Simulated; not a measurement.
## Run report: Pd, geometry relaxation

The run: geometry relaxation of Pd (Fm-3m, 1 atom in the cell). Method and program: DFT, PBE, PAW with the program's default frozen-core files, scalar-relativistic, no spin polarisation.

The structure was built on a prototype by a generator; it need not be a known phase. It belongs to a series of runs on one base structure; here: cell relaxed at zero pressure.

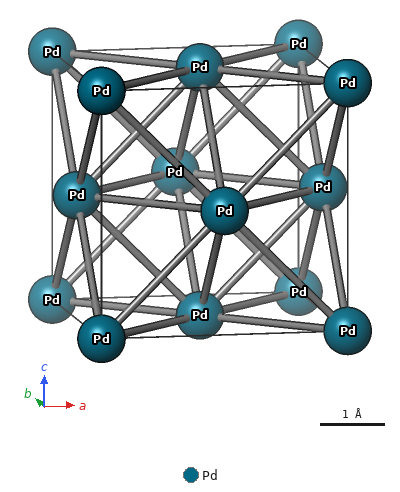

*The structure as given in the input (ball-and-stick view of the cell 4 times as large as that of the calculation, set on its symmetry axes, seen slightly off an axis).*

Near neighbours in the crystal (not all of them lie inside the picture): Pd has 12 Pd at 2.79 Å.

### Input
```yaml
crystal:
  lattice:
    - [0.0, 1.9734833199, 1.9734833199]
    - [1.9734833199, 0.0, 1.9734833199]
    - [1.9734833199, 1.9734833199, 0.0]
  atoms:
    - { symbol: Pd, position: [0.0, 0.0, 0.0] }
kpoints:
  mp_grid: { grid: [17, 17, 17] }
scf:
  occupations: { method: fermi_dirac, width: 0.08 }
hamiltonian:
  xc: pbe
  pseudopotentials: { kind: paw }
output:
  forces: true
  stress: true
  write_density: true
  write_potential: true
  elf: true
  volumetric_format: npy
relax:
  f_tol: 0.005
  max_steps: 40
  cell: {}
```

Machine: 1 thread of Intel Xeon (Sapphire Rapids), 64 GiB of memory available, shared host.

Launch command:
```bash
dft run input.yaml --threads 1 --pin off --max-ram 3584MiB --backend cpu --events-out ev --progress --plain --runs-dir out
```

### Log
```
Engine: dft, x86_64-unknown-linux-gnu
Pseudopotentials: kind: paw
Pseudopotential: Pd, paw, valence charge 18, recommended cutoff 420 eV (normal), Pd.paw
Functional definition: PBE
  parameter kappa = 0.804
  parameter beta = 0.06672455060314922
  exchange = pbe_x(kappa = kappa, mu = beta*pi^2/3)
  correlation = pbe_c(beta = beta)
Crystal: 1 atoms, lattice volume = 15.372 Å³
Basis set: ecut = 420 eV, 307 PW (Γ), exchange–correlation on 40×40×40 points (8 copies of the dense FFT grid, shifted against one another)
Bands: 13, of which v1, the nominal top of the filled ones, is band 9 counted from 1 (8 counted from 0)
Symmetry: 48 space group operations
Space group: Fm-3m (ITA 225), of the structure as read, at distance tolerance 2.5e-5 Å
k-points: 165 of 4913
Non-local potential: Pd, projectors of the file, l = 0: 2, l = 1: 2, l = 2: 2, l = 3: 1
PAW form: soft (Blöchl's): semilocal exchange-correlation on the pseudo side does not see the compensation charge
PAW one-centre angular grid: Pd, 590 points (default); XC on 64 Gauss nodes
Initial density: superposition of atomic densities (neutral atoms: chi_scale 0, normalization atom), corrected by the library's trained network
Initial wavefunctions: pseudopotential atomic-orbital guess
Functional: x = pbe(κ = 0.804, μ = 0.2195149727645171), c = pbe(β = 0.06672455060314922)
SCF iter   1: F=—  HF=-6972.870934 eV  |F-HF|=—  |Δ(HF+E_count)|=         —  Δρ=3.62e-3  dr2=9.36e-4  ethr=1.77e-3  ⟨swp⟩=5.1  Hψ=12478  notcnv=0
preconditioner: auto → none  [metal: Δε(μ)=0.012 eV  Ē_g=13.972 eV  σ=0.080 eV  W_gap=0.04  n_scr=8 (ndim 8)  ℏωp=29.9 eV  f_vac=0.000  D(μ)=2.45/eV (n_scr^D=50)  sad-step TF]
SCF iter   2: F=—  HF=-6972.870818 eV  |F-HF|=—  |Δ(HF+E_count)|=   1.16e-4  Δρ=1.69e-3  dr2=1.06e-4  ethr=5.20e-6  ⟨swp⟩=1.2  Hψ=3515  notcnv=0
SCF iter   3: F=—  HF=-6972.870926 eV  |F-HF|=—  |Δ(HF+E_count)|=   1.08e-4  Δρ=5.16e-4  dr2=2.45e-5  ethr=5.88e-7  ⟨swp⟩=1.0  Hψ=2145  notcnv=0
SCF iter   4: F=—  HF=-6972.870932 eV  |F-HF|=—  |Δ(HF+E_count)|=   6.35e-6  Δρ=6.11e-5  dr2=1.90e-7  ethr=1.36e-7  ⟨swp⟩=2.1  Hψ=2849  notcnv=0
iter 5 did not close the SCF: its close was put off for the readings that it lacked (scf_convergence_deferred on its scf_iter line)
SCF iter   5: F=-6972.870932 eV  HF=-6972.870933 eV  |F-HF|=8.88e-9  |Δ(HF+E_count)|=   2.01e-7  Δρ=1.74e-5  dr2=2.44e-8  ethr=1.05e-9  ⟨swp⟩=2.6  Hψ=3895  notcnv=0
SCF iter   6: F=-6972.870933 eV  HF=-6972.870933 eV  |F-HF|=1.17e-9  |Δ(HF+E_count)|=   3.57e-9  Δρ=4.97e-6  dr2=2.28e-9  ethr=1.35e-10  ⟨swp⟩=5.0  Hψ=10023  notcnv=0
SCF 1 converged in 6 iterations: F = -6972.870933 eV  dr2 = 2.28e-9
  greatest PAW one-centre occupation: 0.999 electrons in one spin orbital (limit 2), on the Pd atom at site 0 (counted from 0), in its partial waves of l = 0
relax step   1: F+E_penalty+E_count = -6972.87093250 eV  Δ(F+E_penalty+E_count) = +0.000e0 eV  max|allowed force component| = 0.000e0 eV/Å  Δτ_max = 0.0000 Å  P = -0.278 GPa  Ω = 15.372 Å³  (6 SCF iters, dr2 threshold 1.00e-7 eV, accepted)
Crystal: 1 atoms, lattice volume = 15.326 Å³
Initial density: handed on by an earlier stage of this run
Initial wavefunctions: those handed on with the density
iter 1 solved again at ethr=6.96e-8 eV; its pass at ethr=3.10e-3 eV (dr2=1.25e-5 eV) is discarded
SCF iter   1: F=—  HF=-6972.870963 eV  |F-HF|=—  |Δ(HF+E_count)|=         —  Δρ=3.22e-4  dr2=1.51e-5  ethr=6.96e-8  ⟨swp⟩=2.1  Hψ=13962  notcnv=0
preconditioner: auto → none  [metal: Δε(μ)=0.014 eV  Ē_g=13.991 eV  σ=0.080 eV  W_gap=0.04  n_scr=8 (ndim 8)  ℏωp=30.0 eV  f_vac=0.000  D(μ)=2.45/eV (n_scr^D=50)]
SCF iter   2: F=—  HF=-6972.870961 eV  |F-HF|=—  |Δ(HF+E_count)|=   1.85e-6  Δρ=2.06e-4  dr2=3.33e-6  ethr=6.96e-8  ⟨swp⟩=2.0  Hψ=2963  notcnv=0
SCF iter   3: F=—  HF=-6972.870960 eV  |F-HF|=—  |Δ(HF+E_count)|=   8.12e-7  Δρ=7.52e-5  dr2=4.35e-7  ethr=1.85e-8  ⟨swp⟩=2.2  Hψ=3118  notcnv=0
SCF iter   4: F=-6972.870960 eV  HF=-6972.870960 eV  |F-HF|=1.38e-9  |Δ(HF+E_count)|=   2.52e-9  Δρ=1.30e-5  dr2=1.20e-8  ethr=5.56e-10  ⟨swp⟩=6.1  Hψ=9813  notcnv=0
SCF 2 converged in 4 iterations: F = -6972.870960 eV  dr2 = 1.20e-8
relax step   2: F+E_penalty+E_count = -6972.87096015 eV  Δ(F+E_penalty+E_count) = -2.765e-5 eV  max|allowed force component| = 0.000e0 eV/Å  Δτ_max = 0.0000 Å  P = +0.213 GPa  Ω = 15.326 Å³  energy of the carried Pulay correction = +1.813e-5 eV  (4 SCF iters, dr2 threshold 1.00e-7 eV, accepted)
Crystal: 1 atoms, lattice volume = 15.346 Å³
iter 1 solved again at ethr=1.10e-8 eV; its pass at ethr=3.10e-3 eV (dr2=1.98e-6 eV) is discarded
SCF iter   1: F=—  HF=-6972.870965 eV  |F-HF|=—  |Δ(HF+E_count)|=         —  Δρ=1.29e-4  dr2=2.51e-6  ethr=1.10e-8  ⟨swp⟩=2.1  Hψ=13991  notcnv=0
preconditioner: auto → none  [metal: Δε(μ)=0.013 eV  Ē_g=13.980 eV  σ=0.080 eV  W_gap=0.04  n_scr=8 (ndim 8)  ℏωp=30.0 eV  f_vac=0.000  D(μ)=2.45/eV (n_scr^D=50)]
SCF iter   2: F=—  HF=-6972.870965 eV  |F-HF|=—  |Δ(HF+E_count)|=   2.45e-8  Δρ=8.26e-5  dr2=5.65e-7  ethr=1.10e-8  ⟨swp⟩=2.0  Hψ=2976  notcnv=0
SCF iter   3: F=-6972.870965 eV  HF=-6972.870965 eV  |F-HF|=6.94e-9  |Δ(HF+E_count)|=   1.46e-7  Δρ=2.90e-5  dr2=6.27e-8  ethr=5.56e-10  ⟨swp⟩=5.2  Hψ=11838  notcnv=0
SCF 3 converged in 3 iterations: F = -6972.870965 eV  dr2 = 6.27e-8
relax step   3: F+E_penalty+E_count = -6972.87096530 eV  Δ(F+E_penalty+E_count) = -5.152e-6 eV  max|allowed force component| = 0.000e0 eV/Å  Δτ_max = 0.0000 Å  P = -0.002 GPa  Ω = 15.346 Å³  energy of the carried Pulay correction = +1.027e-5 eV  (3 SCF iters, dr2 threshold 1.00e-7 eV, accepted)
Initial wavefunctions: pseudopotential atomic-orbital guess (no wavefunctions were taken with the density)
iter 1 solved again at ethr=1.40e-8 eV; its pass at ethr=3.10e-3 eV (dr2=2.51e-6 eV) is discarded
SCF iter   1: F=—  HF=-6972.870953 eV  |F-HF|=—  |Δ(HF+E_count)|=         —  Δρ=2.75e-5  dr2=5.92e-8  ethr=1.40e-8  ⟨swp⟩=2.6  Hψ=17555  notcnv=0
preconditioner: auto → none  [metal: Δε(μ)=0.013 eV  Ē_g=13.979 eV  σ=0.080 eV  W_gap=0.04  n_scr=8 (ndim 8)  ℏωp=30.0 eV  f_vac=0.000  D(μ)=2.45/eV (n_scr^D=50)]
SCF iter   2: F=—  HF=-6972.870954 eV  |F-HF|=—  |Δ(HF+E_count)|=   1.07e-6  Δρ=1.54e-5  dr2=1.25e-8  ethr=3.29e-10  ⟨swp⟩=1.6  Hψ=2556  notcnv=0
SCF iter   3: F=—  HF=-6972.870954 eV  |F-HF|=—  |Δ(HF+E_count)|=   3.54e-9  Δρ=7.19e-6  dr2=8.29e-9  ethr=6.93e-11  ⟨swp⟩=2.2  Hψ=3463  notcnv=0
SCF iter   4: F=—  HF=-6972.870954 eV  |F-HF|=—  |Δ(HF+E_count)|=   1.82e-9  Δρ=5.92e-7  dr2=1.06e-11  ethr=4.60e-11  ⟨swp⟩=2.2  Hψ=2891  notcnv=0
SCF iter   5: F=-6972.870954 eV  HF=-6972.870954 eV  |F-HF|=9.09e-13  |Δ(HF+E_count)|=  1.09e-11  Δρ=9.60e-8  dr2=6.92e-13  ethr=1.00e-12  ⟨swp⟩=4.9  Hψ=7780  notcnv=0
SCF 4 converged in 5 iterations: F = -6972.870954 eV  dr2 = 6.92e-13
relax step   4: F+E_penalty+E_count = -6972.87095371 eV  Δ(F+E_penalty+E_count) = +1.159e-5 eV  max|allowed force component| = 0.000e0 eV/Å  Δτ_max = 0.0000 Å  P = +0.000 GPa  Ω = 15.346 Å³  stress off target by 2.35e-4 GPa  SCF on the basis re-selected at this cell (its energy is not comparable with the rows above)  (5 SCF iters)
```

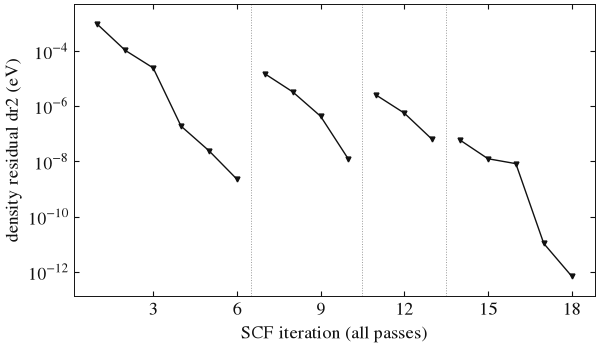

*Convergence of the self-consistent field: density residual dr2 against the SCF iteration. The dotted lines part the SCF passes of the relaxation: geometry steps, rejected trials and re-solves on a re-selected basis.*

The passes take 6, 4, 3 and 5 iterations.

```
basis re-selected at this cell: Δ(F+E_penalty+E_count) = +1.159e-5 eV, ΔP = +0.002 GPa vs the last step (what re-selecting the basis moved, of the pressure what is left beyond the Pulay correction that the steps carried, after the strain that the cell walked since its last selection, with what the two solves' SCF thresholds leave and, on support functions, any second-order correction that the steps lacked; it is no measure of the basis error at this ecutwfc). This SCF's stress stands 2.35e-4 GPa from its target on what of the cell is left free (relax.cell.stress_tol is 5.00e-2 GPa) and its largest allowed force component is 0.00e0 eV/Å (relax.f_tol is 5.00e-3 eV/Å): within both
SCF converged after 5 iterations
Free energy (F): -6972.870954 eV
Harris-Foulkes:  -6972.870954 eV  (|F-HF|=9.09e-13)
Internal energy: -6972.822063 eV  (E = F + TS)
E sigma→0 (E₀):  -6972.846508 eV
Entropy (-TS):   -0.048890 eV (-48.890 meV/atom)
Fermi energy:    18.789245 eV
--- Per-component energies (eV) ---
  E_band       = -152.570723
  E_kinetic    = 513.075699
  E_local      = -1804.188753  (includes V_loc(G=0)·N_el)
  E_nonlocal   = 217.203579
  E_hartree    = 730.998883
  E_xc         = -168.457176
  E_vxc        = -211.327641  (∫ρ·V_xc dr)
  E_paw        = -3750.183025  (= ΣΔE_a)
  E_vpaw       = -329.331614  (= ΣTr[D̂ρ^β])
  E_aug_tail   = 0.000202  (compensation charges beyond the density's cutoff)
  E_ewald      = -2711.271472
  E_smearing   = -0.048890  (= −TS)
  E_closure    = -0.000000  (closes the sum)
  Σ components = -6972.870954   (vs F -6972.870954, Δ=0.00e0)
--- Forces (eV/Å), atoms counted from 1 ---
  atom   1  Pd    -0.00000000     0.00000000     0.00000000
  max |Σ_I F_I| component: 4.11e-32 eV/Å
--- Stress (GPa, compression-positive) ---
        0.000235      -0.000000      -0.000000
       -0.000000       0.000235      -0.000000
       -0.000000      -0.000000       0.000235
  P = ⅓ Tr σ = 0.0002 GPa (0.002 kbar)
--- Band table (eV; the first three rows and the last of 165) ---
  k-point 0: bands = ["-65.2296", "-30.7582", "-30.7582", "-30.7582", "11.9289", "16.1125", "16.1125", "16.1125", "17.6218", "17.6218", "35.7813", "40.2780", "40.2780"]
  k-point 1: bands = ["-65.2281", "-30.7705", "-30.7600", "-30.7600", "12.0509", "16.0708", "16.1539", "16.1539", "17.6023", "17.6023", "35.9021", "39.4762", "40.4096"]
  k-point 2: bands = ["-65.2237", "-30.8054", "-30.7650", "-30.7650", "12.4022", "15.9695", "16.2597", "16.2597", "17.5642", "17.5642", "36.1280", "37.8927", "40.7827"]
  k-point 164: bands = ["-65.1695", "-31.0052", "-30.9834", "-30.8916", "14.7300", "15.4263", "15.7737", "17.5586", "19.0097", "26.5998", "27.9217", "29.0859", "30.3591"]
--- Relaxed structure (3 steps of the walk, 3 accepted, 1 SCFs on fresh bases) ---
  F+E_penalty+E_count = -6972.87095371 eV   max|allowed force component| = 0.000e0 eV/Å   (the final SCF, on the basis selected at the relaxed cell)
  cell:  # Å, volume = 15.3462 Å³
    - [5.095372032895589e-35, 1.9723777266418572, 1.9723777266418572]
    - [1.9723777266418572, -1.146458707401508e-34, 1.9723777266418572]
    - [1.9723777266418572, 1.9723777266418572, 8.916901057567283e-35]
  atoms:
    - { symbol: Pd, position: [0.0, 0.0, 0.0] }
```

### File rho_z.tsv
```
# z_ang	rho[e/angstrom^3]
# format = dft-planar-average/11
# lattice	0.000000000	1.972377727	1.972377727
# lattice	1.972377727	-0.000000000	1.972377727
# lattice	1.972377727	1.972377727	0.000000000
# sites	1
# site	46	0.000000000	0.000000000	0.000000000
0.000000	2.495598e0
0.139468	2.416309e0
0.278936	2.181970e0
0.418404	1.815291e0
0.557873	1.375947e0
0.697341	9.528888e-1
0.836809	6.249987e-1
0.976277	4.197812e-1
1.115745	3.115545e-1
1.255213	2.603818e-1
1.394682	2.447666e-1
1.534150	2.603818e-1
1.673618	3.115545e-1
1.813086	4.197812e-1
1.952554	6.249987e-1
2.092022	9.528888e-1
2.231491	1.375947e0
2.370959	1.815291e0
2.510427	2.181970e0
2.649895	2.416309e0
```

### Trajectory as extended XYZ (Å, eV, eV/Å), 4 frames, from step=1 to step=4
```
1
Lattice="0.0000 1.9735 1.9735 1.9735 0.0000 1.9735 1.9735 1.9735 0.0000" Properties=species:S:1:pos:R:3:forces:R:3 step=1 energy=-6972.87093 pressure_GPa=-0.28
Pd    0.0000    0.0000    0.0000    0.0000   0.0000   0.0000
1
Lattice="0.0000 1.9715 1.9715 1.9715 0.0000 1.9715 1.9715 1.9715 0.0000" Properties=species:S:1:pos:R:3:forces:R:3 step=2 energy=-6972.87096 pressure_GPa=0.21
Pd    0.0000    0.0000    0.0000    0.0000   0.0000   0.0000
1
Lattice="0.0000 1.9724 1.9724 1.9724 0.0000 1.9724 1.9724 1.9724 0.0000" Properties=species:S:1:pos:R:3:forces:R:3 step=3 energy=-6972.87097 pressure_GPa=-0.00
Pd    0.0000    0.0000    0.0000    0.0000   0.0000   0.0000
1
Lattice="0.0000 1.9724 1.9724 1.9724 0.0000 1.9724 1.9724 1.9724 0.0000" Properties=species:S:1:pos:R:3:forces:R:3 step=4 energy=-6972.87095 pressure_GPa=0.00
Pd    0.0000    0.0000    0.0000    0.0000   0.0000   0.0000
```

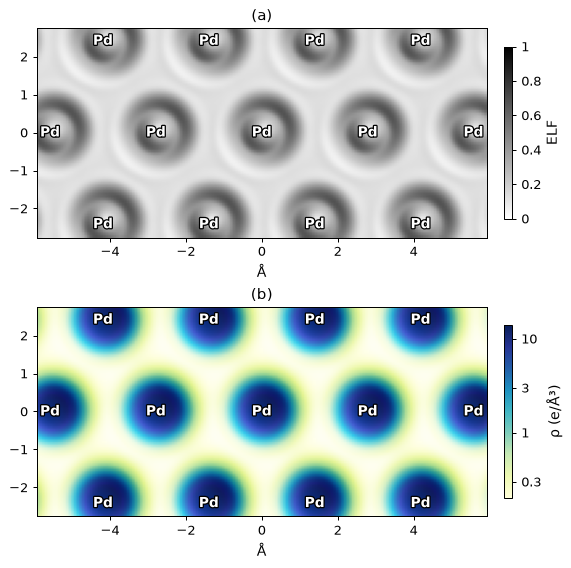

*(a) electron localisation function; (b) valence charge density (pseudo) on the (111) plane of the conventional cell.*

Atoms in the plane: Pd. Pd–Pd (2.79 Å): ρ at the midpoint is about 0.28 e/Å³; the ELF is about 0.20 at the midpoint; no localised pair between them. Away from the nuclei the density in this plane falls to 0.2 e/Å³ at its lowest. The strong features right at Pd lie inside the PAW spheres (semicore, d or f shells) and say nothing about bonding. In a PAW calculation such maps are meaningful between the atoms, not at the nuclei.

### Key numbers

- outcome: converged
- space group (tolerance 0.01 Å): Fm-3m (225)
- electrons treated: 18
- free energy: −6972.8710 eV
- Fermi energy: 18.789 eV
- pressure: 0.00 GPa
- final volume: 15.35 Å³
- largest force (length of the vector) at the end: under 0.001 eV/Å
- final cell: a = 2.789 Å, b = 2.789 Å, c = 2.789 Å, α = 60.00°, β = 60.00°, γ = 60.00°
- wall time: 5.7 s
- peak memory: 0.37 GiB
